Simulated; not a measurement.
# Vibrational modes of LiCl

LiCl (space group P6₃/mmc, No. 194). The arrows show how the atoms move in two of the vibrations at the zone centre; half a period later all arrows turn round. Modes computed with PBEsol by density-functional perturbation theory on 3 × 3 × 1 wavevectors, at the computed lattice constants.

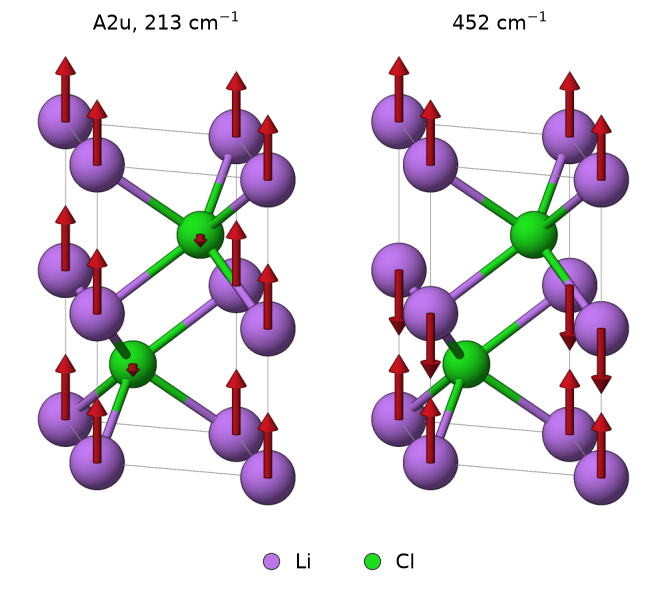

The A2u mode at 213 cm⁻¹: Li has 84 % of the kinetic energy. It absorbs infrared light. The mode at 452 cm⁻¹: the Cl atoms stay at rest and the Li atoms move. The electric field that a polar vibration sets up near the zone centre splits off a longitudinal mode at a higher frequency, which isn't drawn here.

The structure was drawn up for calculations; no measured crystal of this kind stands behind it.

Cost of the run (DFPT phonons and Raman tensors, PBEsol, LiCl, 4 atoms, k-mesh 6×6×4, cutoff 420 eV, q-mesh 3×3×1): 99 s of wall time on 4 threads of Intel Xeon Platinum 8488C (Sapphire Rapids), shared host.
